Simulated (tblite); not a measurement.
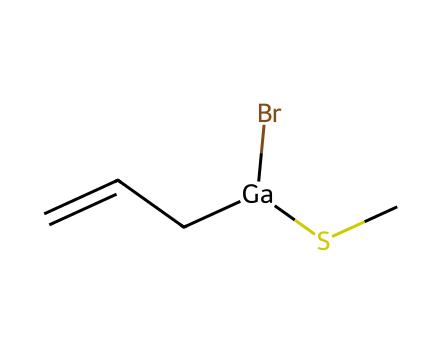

Structural formula above. The geometry was computed by an optimisation with GFN2-xTB. A GFN2-xTB frequency run at this geometry shows a minimum.

What does the molecule look like in three dimensions?

The molecule is C₄H₈BrGaS. SMILES: `C=C[CH2][Ga]([Br])[S]C`. Among its groups: alkene. This geometry has C1 symmetry. Coordination: 2 C trigonal planar; 2 C tetrahedral; 1 Ga trigonal planar; 1 S bent.

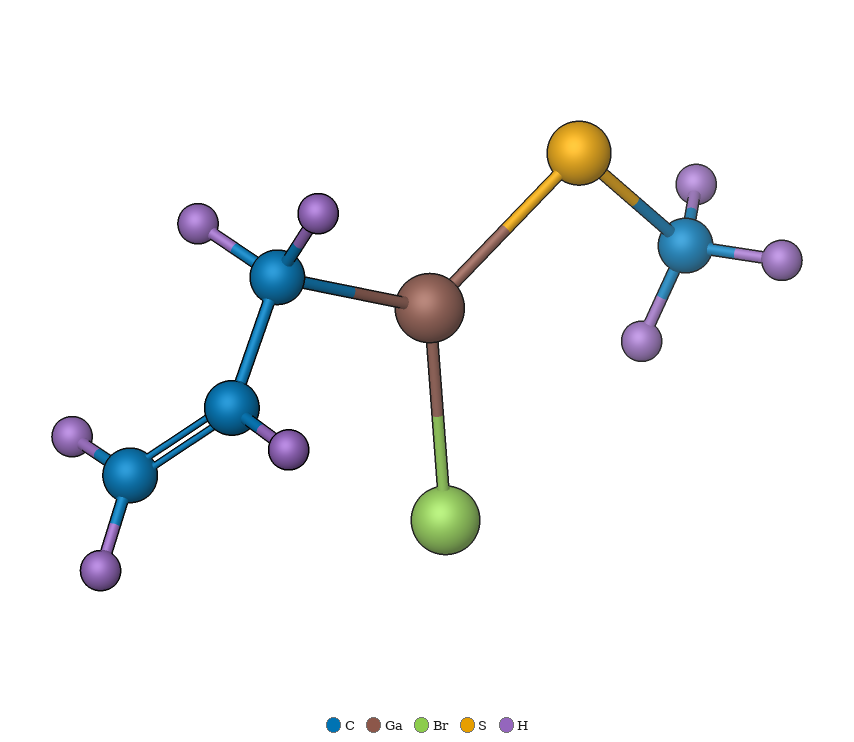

Time and hardware: the GFN2-xTB harmonic vibrations run behind this (15 atoms in its input) took 1 s of wall time on one thread of Arm Neoverse N1, with a peak memory of 0.18 GiB. The host was shared, so the time is rough.
